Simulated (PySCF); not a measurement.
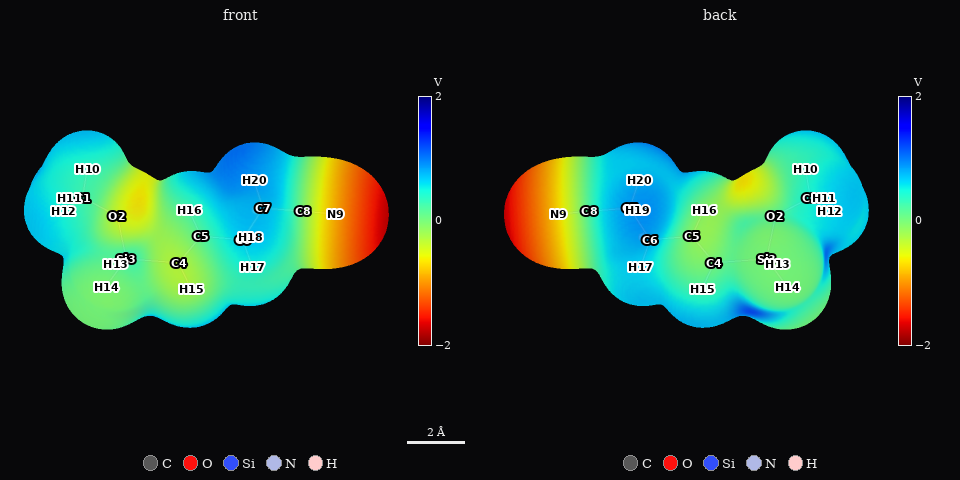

C6H11NOSi (SMILES CO[SiH2]/C=C/CCC#N). The molecular electrostatic potential painted on the density surface at 0.001 e/bohr³, seen from the front and from behind; red is negative and blue positive.

Geometry: GFN2-xTB.

Theory: PBE0/pcSseg-1, SCF density, gas phase, non-relativistic (PySCF).

```xyz
20

C     3.6474   -0.6465    0.6488
O     2.3853   -0.2417    0.2188
Si    1.9695    0.3611   -1.2301
C     0.1288    0.6523   -1.0512
C    -0.5818    0.4571    0.0500
C    -2.0550    0.6864    0.1738
C    -2.7639   -0.6128    0.5964
C    -4.1825   -0.4049    0.7182
N    -5.3067   -0.2169    0.8079
H     3.5478   -1.0522    1.6566
H     4.0577   -1.4161   -0.0095
H     4.3412    0.1976    0.6685
H     2.2524   -0.6048   -2.3011
H     2.6952    1.6047   -1.5217
H    -0.3791    1.0149   -1.9365
H    -0.0911    0.0931    0.9428
H    -2.4644    1.0373   -0.7761
H    -2.2449    1.4532    0.9311
H    -2.5864   -1.3939   -0.1487
H    -2.3748   -0.9572    1.5591
```

Describe the electrostatic potential map.

The most negative region (about −1.7 V) lies over N9, the most positive (about +1.1 V) over Si3 and H20. N9 is a likely acceptor of a hydrogen bond.

What dipole moment does the calculation give?

Its dipole moment is 4.84 D.

Run time: the PBE0/pcSseg-1 NMR shielding run behind this (20 atoms in its input) needed 82 s (wall time) on one thread of Arm Neoverse N1, with a peak memory of 0.95 GiB. The host was shared with other jobs, which can slow a run.
